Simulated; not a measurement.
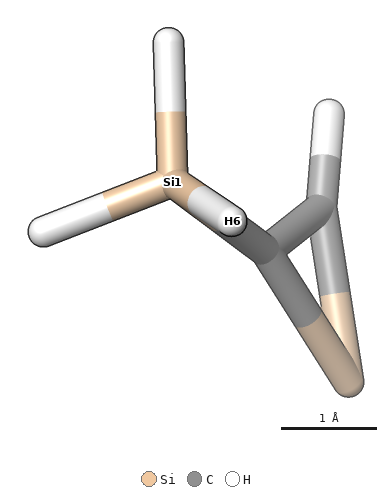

The input geometry (stick view, seen at a tilt; atoms are numbered from 1 in the order of the input). Bond lengths as drawn: C–C 1.35 Å, C–H 1.08 Å, C–Si 1.86 to 1.92 Å and H–Si 1.47 Å.

# Run report: C$_{2}$H$_{4}$Si$_{2}$, geometry relaxation (part 1 of 2)

C$_{2}$H$_{4}$Si$_{2}$, SMILES [SiH3]C1=[Si]=C1, computed with RKS revPBE/cc-pVDZ.

It belongs to a series of runs on one base structure; here: end point A relaxed. Figures and captions count atoms from 1; the log counts them from 0 in places.

Log:
```
The last accepted step is kept in [file] (removed where the run ends without a failure and the disk answers)
Engine: dft, aarch64-unknown-linux-gnu
Functional definition: revPBE
  parameter kappa = 1.245
  parameter beta = 0.06672455060314922
  exchange = pbe_x(kappa = kappa, mu = beta*pi^2/3)
  correlation = pbe_c(beta = beta)
1068 factors; their error is unknown
mean field evaluation 1: about -17878.6586 eV, gradient 5.6e1 eV
mean field evaluation 2: about -17815.1136 eV, gradient 1.4e2 eV
mean field evaluation 4: about -17887.6167 eV, gradient 1.1e1 eV
mean field evaluation 8: about -17888.0280 eV, gradient 2.5e-1 eV
mean field evaluation 16: about -17888.0030 eV, gradient 2.7e-4 eV
mean field -17888.00298124 eV, -657.3719846367 hartree, gradient 8.1e-6 eV, S^2 0.000000; 0 other end points of the search recorded, 0 dependent functions left out
the calculation of the forces begins
reference -17888.00302801 eV, -657.3719863554 hartree; 22, 22 occupied and 62, 62 virtual orbitals, 1068 factors
relax step   1: F+E_penalty+E_count = -17888.00298124 eV  Δ(F+E_penalty+E_count) = +0.000e0 eV  max|allowed force component| = 8.376e-1 eV/Å  Δτ_max = 0.0000 Å  (29 SCF iters, accepted)
these checks for a lower state are left out or cut short: starts, cluster_reference, orbital_swaps, neighbouring_geometries, increment
1068 factors; their error is unknown
mean field -17888.08372153 eV, -657.3749517877 hartree, gradient 2.7e-5 eV, S^2 0.000000; 0 other end points of the search recorded, 0 dependent functions left out
the calculation of the forces begins
reference -17888.08376848 eV, -657.3749535130 hartree; 22, 22 occupied and 62, 62 virtual orbitals, 1068 factors
relax step   2: F+E_penalty+E_count = -17888.08372153 eV  Δ(F+E_penalty+E_count) = -8.074e-2 eV  max|allowed force component| = 2.914e-1 eV/Å  Δτ_max = 0.0606 Å  (30 SCF iters, accepted)
these checks for a lower state are left out or cut short: starts, cluster_reference, orbital_swaps, neighbouring_geometries, increment
1068 factors; their error is unknown
mean field evaluation 32: about -17888.0932 eV, gradient 2.6e-5 eV
mean field -17888.09318324 eV, -657.3752994991 hartree, gradient 2.7e-5 eV, S^2 0.000000; 0 other end points of the search recorded, 0 dependent functions left out
the calculation of the forces begins
reference -17888.09323027 eV, -657.3753012272 hartree; 22, 22 occupied and 62, 62 virtual orbitals, 1068 factors
relax step   3: F+E_penalty+E_count = -17888.09318324 eV  Δ(F+E_penalty+E_count) = -9.462e-3 eV  max|allowed force component| = 5.450e-2 eV/Å  Δτ_max = 0.0299 Å  (30 SCF iters, accepted)
these checks for a lower state are left out or cut short: starts, cluster_reference, orbital_swaps, neighbouring_geometries, increment
1068 factors; their error is unknown
mean field -17888.09394716 eV, -657.3753275724 hartree, gradient 2.6e-5 eV, S^2 0.000000; 0 other end points of the search recorded, 0 dependent functions left out
the calculation of the forces begins
reference -17888.09399420 eV, -657.3753293012 hartree; 22, 22 occupied and 62, 62 virtual orbitals, 1068 factors
relax step   4: F+E_penalty+E_count = -17888.09394716 eV  Δ(F+E_penalty+E_count) = -7.639e-4 eV  max|allowed force component| = 2.469e-2 eV/Å  Δτ_max = 0.0115 Å  (30 SCF iters, accepted)
these checks for a lower state are left out or cut short: starts, cluster_reference, orbital_swaps, neighbouring_geometries, increment
1068 factors; their error is unknown
mean field -17888.09473855 eV, -657.3753566557 hartree, gradient 2.6e-5 eV, S^2 0.000000; 0 other end points of the search recorded, 0 dependent functions left out
the calculation of the forces begins
reference -17888.09478565 eV, -657.3753583865 hartree; 22, 22 occupied and 62, 62 virtual orbitals, 1068 factors
relax step   5: F+E_penalty+E_count = -17888.09473855 eV  Δ(F+E_penalty+E_count) = -7.914e-4 eV  max|allowed force component| = 4.317e-2 eV/Å  Δτ_max = 0.0385 Å  (30 SCF iters, accepted)
these checks for a lower state are left out or cut short: starts, cluster_reference, orbital_swaps, neighbouring_geometries, increment
1068 factors; their error is unknown
mean field -17888.09505782 eV, -657.3753683886 hartree, gradient 2.6e-5 eV, S^2 0.000000; 0 other end points of the search recorded, 0 dependent functions left out
the calculation of the forces begins
reference -17888.09510503 eV, -657.3753701233 hartree; 22, 22 occupied and 62, 62 virtual orbitals, 1068 factors
relax step   6: F+E_penalty+E_count = -17888.09505782 eV  Δ(F+E_penalty+E_count) = -3.193e-4 eV  max|allowed force component| = 1.263e-2 eV/Å  Δτ_max = 0.0225 Å  (29 SCF iters, accepted)
these checks for a lower state are left out or cut short: starts, cluster_reference, orbital_swaps, neighbouring_geometries, increment
1068 factors; their error is unknown
mean field -17888.09514962 eV, -657.3753717623 hartree, gradient 2.6e-5 eV, S^2 0.000000; 0 other end points of the search recorded, 0 dependent functions left out
the calculation of the forces begins
reference -17888.09519692 eV, -657.3753735004 hartree; 22, 22 occupied and 62, 62 virtual orbitals, 1068 factors
relax step   7: F+E_penalty+E_count = -17888.09514962 eV  Δ(F+E_penalty+E_count) = -9.180e-5 eV  max|allowed force component| = 2.031e-2 eV/Å  Δτ_max = 0.0186 Å  (30 SCF iters, accepted)
these checks for a lower state are left out or cut short: starts, cluster_reference, orbital_swaps, neighbouring_geometries, increment
1068 factors; their error is unknown
mean field evaluation 64: about -17888.0952 eV, gradient 1.1e-1 eV
mean field -17888.09520670 eV, -657.3753738598 hartree, gradient 2.6e-5 eV, S^2 0.000000; 0 other end points of the search recorded, 0 dependent functions left out
the calculation of the forces begins
reference -17888.09525414 eV, -657.3753756031 hartree; 22, 22 occupied and 62, 62 virtual orbitals, 1068 factors
relax step   8: F+E_penalty+E_count = -17888.09520670 eV  Δ(F+E_penalty+E_count) = -5.708e-5 eV  max|allowed force component| = 2.510e-2 eV/Å  Δτ_max = 0.0285 Å  (30 SCF iters, accepted)
these checks for a lower state are left out or cut short: starts, cluster_reference, orbital_swaps, neighbouring_geometries, increment
1068 factors; their error is unknown
mean field -17888.09526019 eV, -657.3753758256 hartree, gradient 2.6e-5 eV, S^2 0.000000; 0 other end points of the search recorded, 0 dependent functions left out
the calculation of the forces begins
reference -17888.09530767 eV, -657.3753775703 hartree; 22, 22 occupied and 62, 62 virtual orbitals, 1068 factors
relax step   9: F+E_penalty+E_count = -17888.09526019 eV  Δ(F+E_penalty+E_count) = -5.349e-5 eV  max|allowed force component| = 1.966e-2 eV/Å  Δτ_max = 0.0089 Å  (31 SCF iters, accepted)
these checks for a lower state are left out or cut short: starts, cluster_reference, orbital_swaps, neighbouring_geometries, increment
1068 factors; their error is unknown
mean field -17888.09528743 eV, -657.3753768266 hartree, gradient 6.6e-6 eV, S^2 0.000000; 0 other end points of the search recorded, 0 dependent functions left out
the calculation of the forces begins
reference -17888.09533491 eV, -657.3753785715 hartree; 22, 22 occupied and 62, 62 virtual orbitals, 1068 factors
relax step  10: F+E_penalty+E_count = -17888.09528743 eV  Δ(F+E_penalty+E_count) = -2.724e-5 eV  max|allowed force component| = 7.642e-3 eV/Å  Δτ_max = 0.0022 Å  (24 SCF iters, accepted)
1068 factors; their error is unknown
mean field evaluation 96: about -17888.0953 eV, gradient 3.8e-3 eV
```

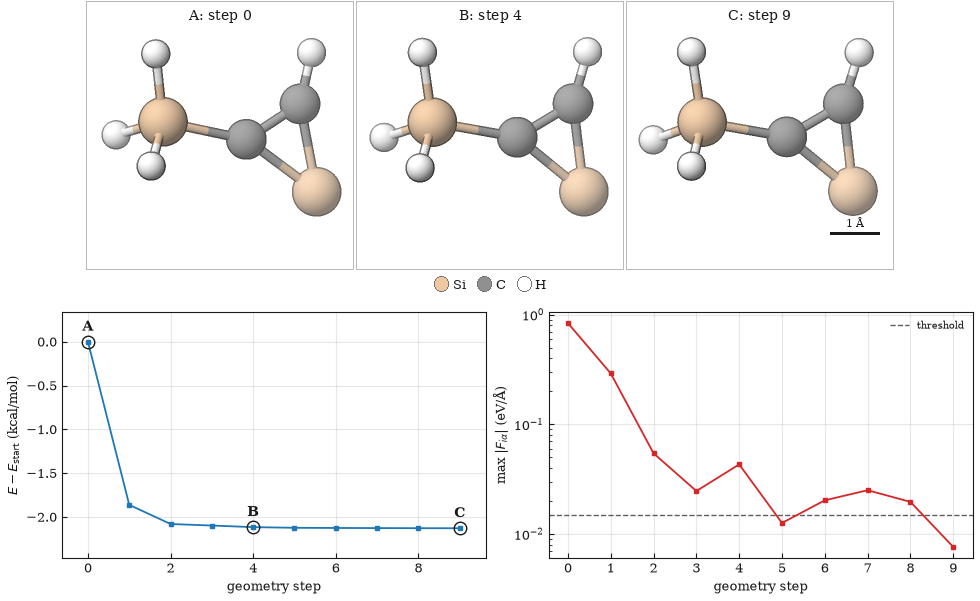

Frames of the relaxation (ball-and-stick view, seen at a tilt) above the curves, on which the letters mark them (the first geometry is step 0 here and step 1 in the log).

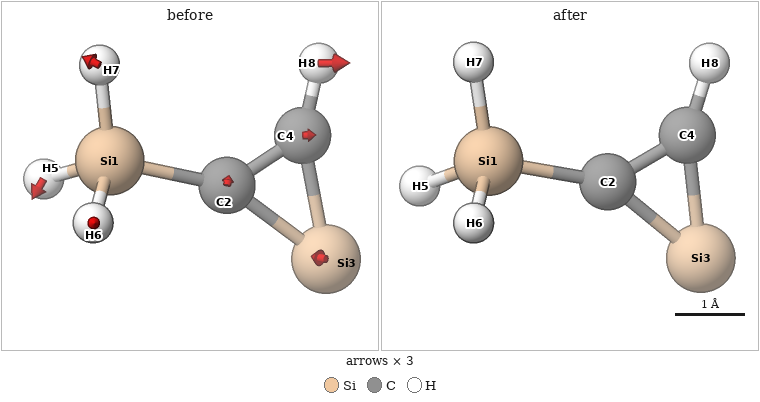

Before (left) and after (right) the relaxation, at one scale (ball-and-stick view, seen at a tilt). The red arrows give the displacements, magnified 3 times. The energy falls by 2.13 kcal/mol in 9 geometry steps. Largest force component: 0.84 eV/Å at the start, 0.0076 eV/Å at the end. H8 moves most after the best rigid fit: 0.16 Å. Largest moves by element: H 0.16 Å, Si 0.10 Å, C 0.07 Å. Distances before and after: Si1–H5 1.468 → 1.510 Å, C4–H8 1.079 → 1.105 Å, C2–Si3 1.918 → 1.894 Å, Si1–C2 1.864 → 1.886 Å. Among the angles that change: Si1–C2–C4 135.8° → 140.1°, Si1–C2–Si3 156.8° → 152.6°. (Atoms are counted from 1 in the order of the input.)

```
mean field -17888.09528743 eV, -657.3753768266 hartree, gradient 6.5e-6 eV, S^2 0.000000; 1 other end points of the search recorded, 0 dependent functions left out
the calculation of the forces begins
reference -17888.09533491 eV, -657.3753785715 hartree; 22, 22 occupied and 62, 62 virtual orbitals, 1068 factors
Total energy: -17888.09533491 eV, -657.3753785715 hartree
Atom 0 at     0.595199     0.990323     0.492473 Å, force     0.004392     0.002590     0.000823 eV/Å
Atom 1 at    -0.157765    -0.383614    -0.557604 Å, force     0.000391     0.000799    -0.000728 eV/Å
Atom 2 at    -0.450342    -1.274929    -2.202810 Å, force    -0.000233     0.000750     0.006514 eV/Å
Atom 3 at    -0.955383    -1.483409    -0.427909 Å, force    -0.006413    -0.007496    -0.000618 eV/Å
Atom 4 at     2.098795     0.914365     0.373849 Å, force    -0.003295    -0.000916    -0.000232 eV/Å
Atom 5 at     0.131657     2.320787    -0.051026 Å, force    -0.001118    -0.003985     0.001477 eV/Å
Atom 6 at     0.205736     0.884745     1.950856 Å, force    -0.000472     0.000616    -0.001574 eV/Å
Atom 7 at    -1.467898    -1.968279     0.422161 Å, force     0.006748     0.007642    -0.005662 eV/Å
Dipole moment:    -0.041161    -0.012579     0.158716 e Å
```

Trajectory as extended XYZ (Å, eV, eV/Å), 10 frames, from step=1 to step=10:
```
8
Properties=species:S:1:pos:R:3:forces:R:3 step=1 energy=-17888.00298
Si    0.5794    0.9786    0.4914   -0.1094  -0.1710  -0.3826
C    -0.1526   -0.3459   -0.5971    0.2276   0.2377  -0.5173
Si   -0.5484   -1.2635   -2.2347    0.0476   0.1676   0.5504
C    -0.9008   -1.4492   -0.4054   -0.1604  -0.4093  -0.8376
H     2.0404    0.8380    0.4429    0.7743  -0.0059  -0.0107
H     0.1761    2.2812   -0.0543   -0.1382   0.7140  -0.2390
H     0.1268    0.8767    1.8849   -0.2584  -0.0907   0.7620
H    -1.3209   -1.9160    0.4723   -0.3832  -0.4423   0.6747
8
Properties=species:S:1:pos:R:3:forces:R:3 step=2 energy=-17888.08372
Si    0.5854    0.9901    0.4804   -0.0142  -0.0228  -0.0552
C    -0.1607   -0.3593   -0.5926    0.0093  -0.0225  -0.2522
Si   -0.5453   -1.2648   -2.2268    0.0388   0.1014   0.2914
C    -0.9170   -1.4761   -0.4126   -0.0325  -0.0918  -0.2799
H     2.0778    0.8685    0.4394    0.2142  -0.0172  -0.0177
H     0.1944    2.3328   -0.0564   -0.0545   0.1775  -0.0820
H     0.1230    0.8727    1.9022   -0.0628  -0.0061   0.2232
H    -1.3575   -1.9639    0.4664   -0.0981  -0.1186   0.1725
```

Time and hardware: the revPBE/cc-pVDZ relaxation behind this (8 atoms in its input) needed 29 s of wall time on one thread of Arm Neoverse V1, with a peak memory of 0.12 GiB. The command was `dft run input.yaml --threads 1 --pin off --max-ram 2048MiB --backend cpu --events-out ev --progress --plain --runs-dir out`. The host was shared with other jobs. The program was a development build.
